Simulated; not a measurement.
# SbSI, SbSeI and SbTeI: how the bands change down the column

SbSI, SbSeI and SbTeI in single layers of one structure, each calculated with the PBE functional. They differ in one element alone, S, Se and Te, which stand in one column of the periodic table. Each panel has its zero at its own valence-band top.

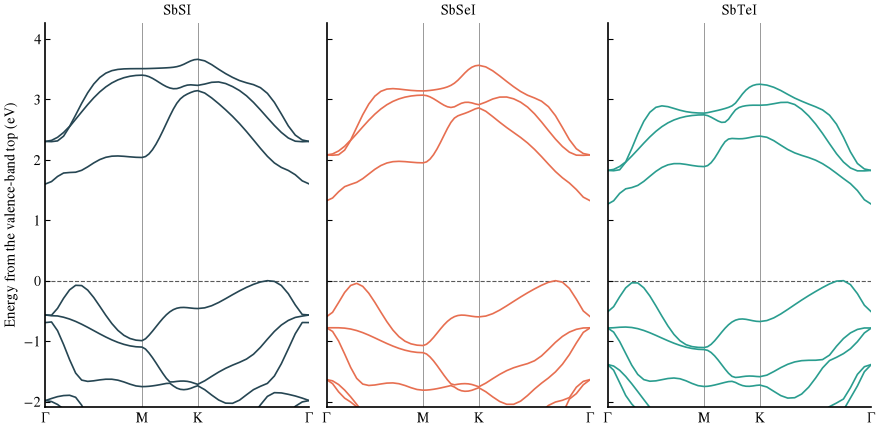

| compound | a (Å) | gap on the path (eV) | kind | valence top | conduction bottom |
| --- | --- | --- | --- | --- | --- |
| SbSI | 4.02 | 1.60 | indirect | between Γ and K (about 38 % of the way from Γ) | Γ |
| SbSeI | 4.10 | 1.32 | indirect | between Γ and K (about 31 % of the way from Γ) | Γ |
| SbTeI | 4.24 | 1.27 | indirect | between Γ and K (about 25 % of the way from Γ) | Γ |

From SbSI to SbTeI the gap falls at each step, from 1.60 to 1.27 eV. All three gaps are indirect on this path. Spin–orbit coupling is left out, which matters most for the heaviest of them.

Run times and hardware (SCF, bands and DOS, PBE-D3(BJ), 3 atoms, k-mesh 12×12×1, cutoff 420 eV), on shared hosts:

| formula | hardware | wall time |
| --- | --- | --- |
| SbSI | 4 threads of Arm Neoverse V2 | 11 s |
| SbSeI | 2 threads of Intel Xeon Platinum 8375C at 2.90GHz (Ice Lake) | 17 s |
| SbTeI | 2 threads of Arm Neoverse V1 | 25 s |
